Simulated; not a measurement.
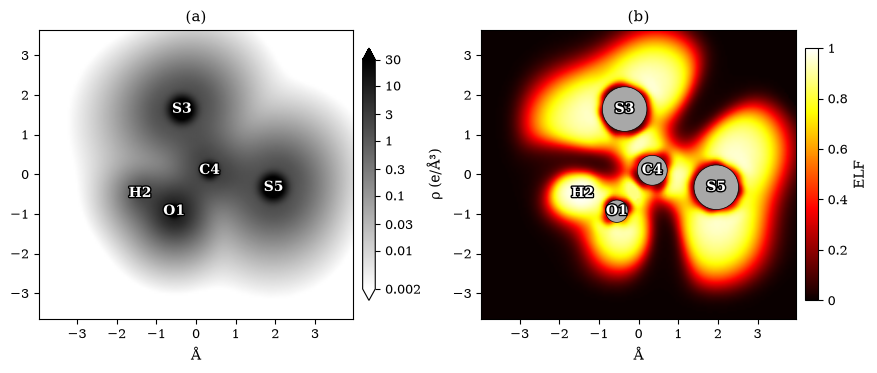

*CHOS₂ (charge −1). (a) electron density; (b) electron localisation function on the molecular plane. Grey discs cover the atomic cores in the ELF map.*

Geometry: PBE0-D4/def2-TZVPD.

These are results of RKS PBE0-D4/def2-TZVPPD, not measurements.

```xyz
5

O     0.0365   -0.4310   -0.9908
H    -0.1121    0.4260   -1.4201
S    -0.2179    1.5201    0.6815
C     0.0297   -0.1205    0.3378
S     0.2638   -1.3946    1.3915
```

### What does the map show?

The section cuts through O, H, S and C sites. C–O (1.36 Å): the density is about 2.3 e/Å³ at the midpoint, with its minimum of 2 e/Å³ about 0.5 Å from C; the ELF peaks at about 0.85 between the atoms; a polar covalent bond. C–S (1.67 Å): ρ at the midpoint is about 1.6 e/Å³; the ELF peaks at about 0.90 between the atoms (localised, covalent bonding). O–H (0.97 Å): ρ at the midpoint is about 3.9 e/Å³; the ELF climbs to about 1 towards the hydrogen, as it does in any bond to H: an ordinary covalent bond to hydrogen. The ELF also peaks beside O1, S5 and S3, away from the bonds: lone-pair regions.

Cost: the PBE0-D4/def2-TZVPPD run behind this (5 atoms in its input) took 3.4 s of wall time on 2 threads of Arm Neoverse V1. The command was `dft run in.yaml --threads 2 --pin off --events-out ev --progress --plain --max-ram 5222MiB`. The host was shared with other jobs. The program was a development build.
